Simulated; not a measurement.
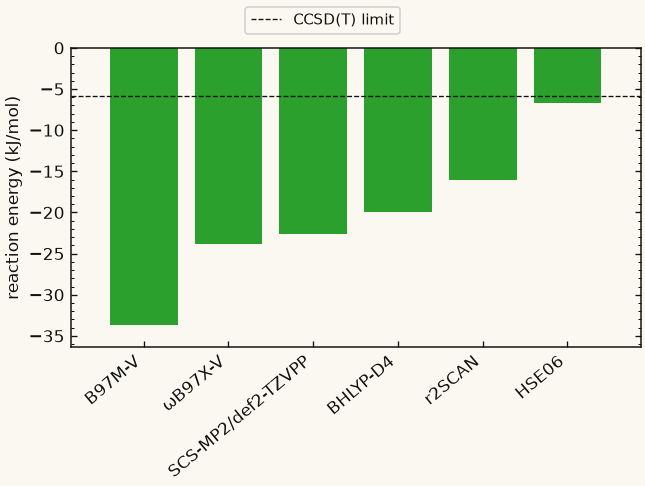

Electronic reaction energy of GaGeH₅O ([OH][GaH][GeH3]) + HF (F) → GeH₃F ([F][GeH3]) + GaH₃O ([OH][GaH2]) (SMILES in brackets) at several levels (functionals in def2-TZVPP unless a basis is named), isolated molecules at PBE0-D4 triple-zeta geometries, minima by their frequencies, no zero-point or thermal terms. The line is frozen-core CCSD(T) at the basis limit (MP2 extrapolated from triple and quadruple zeta, plus CCSD(T) less MP2 in a smaller set). No dispersion term is added to r2SCAN and HSE06. The distance of SCS-MP2/def2-TZVPP to the limit includes basis error. The limit lies 6.0 kJ/mol from CCSD(T)/def2-TZVPP, so the line itself is uncertain by a part of that.

Q: What do zero-point energy and temperature add?

A: Zero-point change −2.0 kJ/mol; at 298.15 K and 1 bar the CCSD(T) limit plus thermal terms gives an enthalpy of reaction of −12.6 and a free energy of −10.6 kJ/mol (harmonic PBE0-D4 modes, ideal gas).

Q: Give the values.

A:
```
             level  kJ/mol  less CCSD(T) limit
            B97M-V   −33.7               −27.9
           ωB97X-V   −23.8               −18.0
SCS-MP2/def2-TZVPP   −22.6               −16.8
          BHLYP-D4   −19.9               −14.1
            r2SCAN   −16.1               −10.3
             HSE06    −6.7                −0.9
     CCSD(T) limit    −5.8                 0.0
```

Caveats: no scalar relativity up to krypton; outer-core shells are correlated without core-valence functions, which makes the correlated values less sure.
